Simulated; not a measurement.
# Layer-resolved density of states of B/Nb(110)

The density of states of B/Nb(110), projected onto the atoms of each layer (PBE, 6 × 6 k-points in the plane). Symbols along the top name the layers, the dashed line is the Fermi level. The brightest or darkest 1 % of values share one colour.

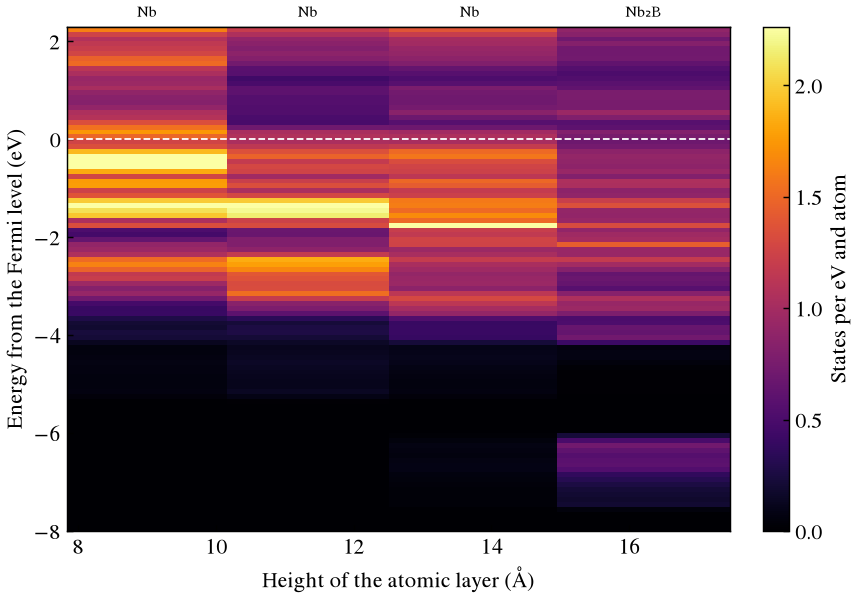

Within 1 eV of the Fermi level the Nb layer at 9.0 Å has the most states, 1.50 per eV and atom, and the Nb₂B layer at 16.2 Å the fewest, 0.82. There is one B atom to 15.4 Å² of surface. B sits on the upper face alone, in hollows; whether it would rather sit elsewhere isn't told here. The lower face is bare. Only some of the empty bands were computed, so the map stops below the last of them and may lack states near its top.

Run time: 19 min on 4 threads of Arm Neoverse V1, shared host (relaxation of atoms and DOS, PBE, Nb8B, 18 atoms, k-mesh 6×6×1, cutoff 420 eV).
